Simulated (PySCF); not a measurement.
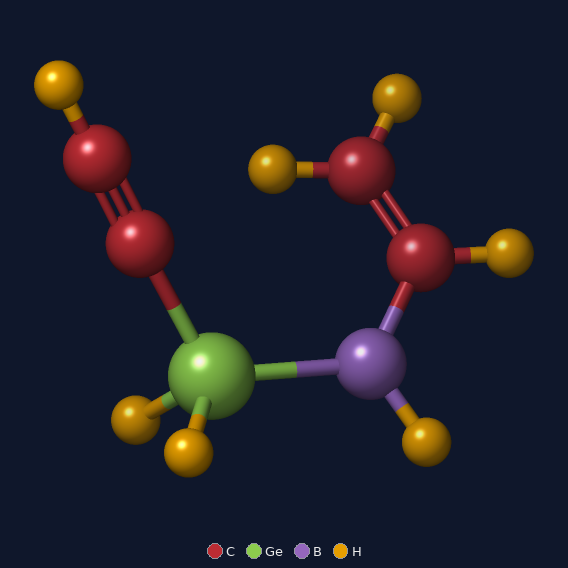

A ball-and-stick model of a molecule. Double and triple bonds are drawn as two and three sticks.

The computed structure is the end point of a GFN2-xTB optimisation. No frequency run is at hand to confirm it as a minimum.

> Count the atoms of each element.

C4H7BGe, 13 atoms: 4 carbon, 7 hydrogen, 1 boron and 1 germanium.

> Count the bonded pairs by element.

4 C–H, 2 C–C, 2 Ge–H, 1 C–Ge, 1 B–Ge, 1 C–B, 1 B–H.

> Give the symmetry (Schoenflies symbol).

C1.

> Name functional groups in it.

Among them: alkene, alkyne, B–H bond.

> Write the SMILES.

C#[C][GeH2][BH]C=C

The parts below concern this one geometry. Atoms keep their numbers from picture to picture.

Geometry

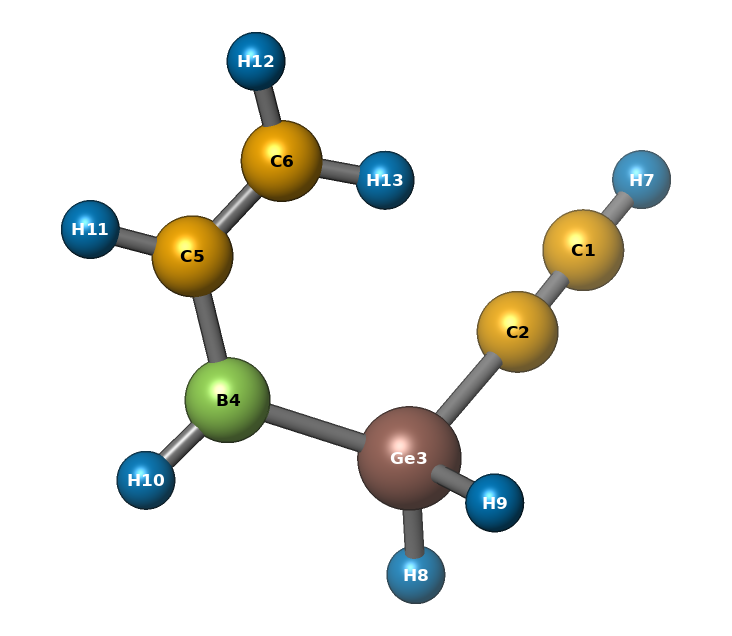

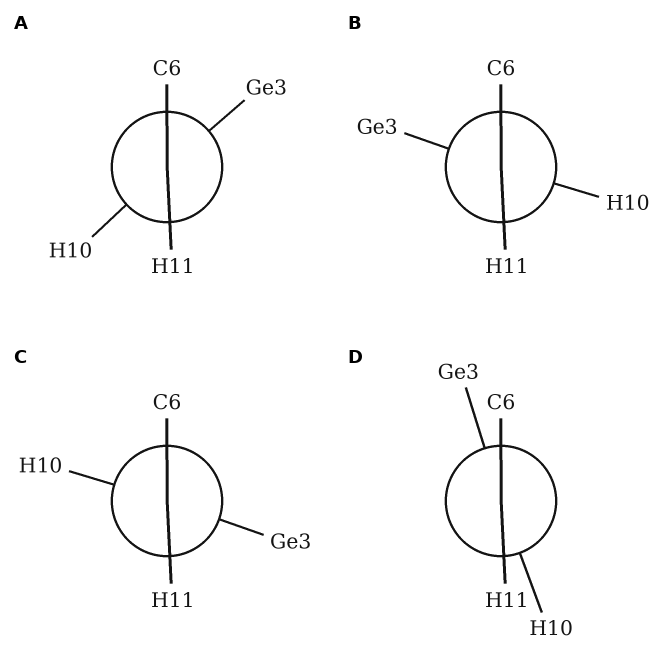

Depth is shown by fading: the farther an atom, the more it takes the colour of the background. Bonds that would overlap in a projection are set slightly apart. No frequency run is at hand to confirm it as a minimum.

> Which Newman projection shows the view along C5–B4, with C5 in front?

D. The torsion angle C6–C5–B4–Ge3 is −11°, synperiplanar (eclipsed).

Quadrupole coupling

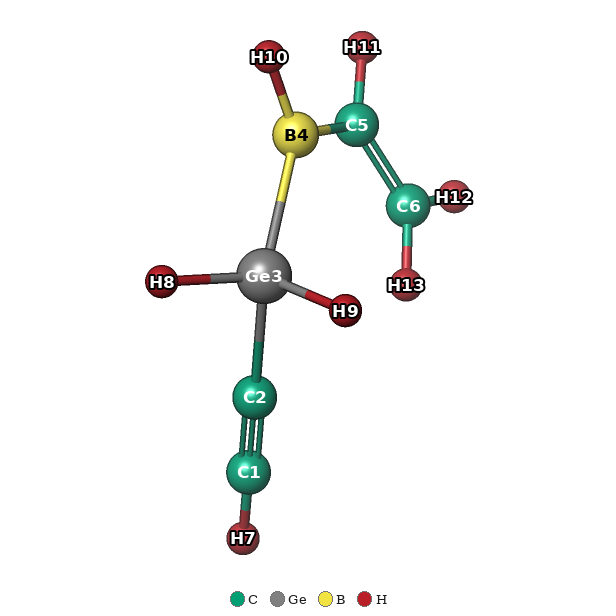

No frequency run is at hand to confirm it as a minimum. Electric field gradients from the ground-state density, B3LYP/pcJ-1 (pcSseg-1 on Ge) (PySCF 2.14.0), non-relativistic apart from any core potentials.

Give the largest field-gradient component, the quadrupole coupling constant and the asymmetry for 73Ge at Ge3 (Q = −196 mb), 11B at B4 (Q = 40.59 mb), 2H at H7 (Q = 2.86 mb), 2H at H8 (Q = 2.86 mb).

```json
{"atom": "Ge3", "V_zz (a.u.)": "1.183", "e²qQ/h (MHz)": "−54.5", "η": "0.91"}
{"atom": "B4", "V_zz (a.u.)": "0.549", "e²qQ/h (MHz)": "5.24", "η": "0.18"}
{"atom": "H7", "V_zz (a.u.)": "0.375", "e²qQ/h (MHz)": "0.252", "η": "0.00"}
{"atom": "H8", "V_zz (a.u.)": "0.155", "e²qQ/h (MHz)": "0.104", "η": "0.03"}
```

Spin–spin coupling

No frequency run is at hand to confirm it as a minimum. Level of theory: B3LYP/pcJ-1 (pcSseg-1 on Ge) indirect spin-spin coupling, non-relativistic, gas phase (PySCF 2.14.0). Isotopes: 11B, 13C, 1H.

Give the spin–spin coupling constants of these pairs, with the number of bonds between them: B4/C5, B4/H10, C2/B4, B4/H8, B4/H11, B4/H9, B4/C6, C1/B4, B4/H12, B4/H13.

```tsv
pair	bonds apart	J (Hz)
B4, C5	1	63.3
B4, H10	1	134.9
C2, B4	2	2.4
B4, H8	2	9.7
B4, H11	2	4.6
B4, H9	2	8.0
B4, C6	2	4.3
C1, B4	3	1.5
B4, H12	3	11.7
B4, H13	3	8.2
```

Electronic properties

No frequency run is at hand to confirm it as a minimum. Properties computed with B3LYP/pcJ-1 (pcSseg-1 on Ge), gas phase (PySCF 2.14.0).

Predict the main results.

- dipole moment: 2.03 D
- HOMO energy (Kohn–Sham orbital): −7.47 eV
- LUMO energy (Kohn–Sham orbital): −2.81 eV
- HOMO–LUMO gap: 4.65 eV

The geometry is semi-empirical. Around B, Ge such bond lengths and angles can be off by a tenth of an ångström or more and by several degrees, and values that hang on the shape move with them.

The PySCF run behind this (13 atoms in its input) took 96 s of wall time on one thread of Arm Neoverse N1, with a peak memory of 0.98 GiB. The host was shared with other jobs.
